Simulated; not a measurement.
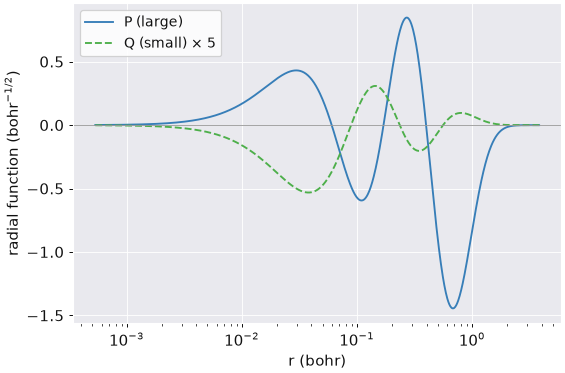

Am¹⁵⁺ (Z = 95, 80 electrons) in the configuration [Xe] 4f14 5d10 6s2. Computed with the in-house radial solver: Dirac Kohn-Sham, PBE, spin-unpolarised, spherical densities, point nucleus.

The plot shows the large and small radial components of the 5p3/2 spinor.

> Read the plot.

The spinor has κ = −2: the large component has l = 1 and 3 radial nodes (r = 0.0600, 0.169 and 0.397 bohr), the small one has l = 2. The small component carries 0.11 % of the norm; ⟨r⟩ = 0.711 bohr and the eigenvalue is −479.8 eV.

The run behind this took 0.26 s of wall time on one thread of Arm Neoverse N1. The host was shared with other jobs, which can slow a run.
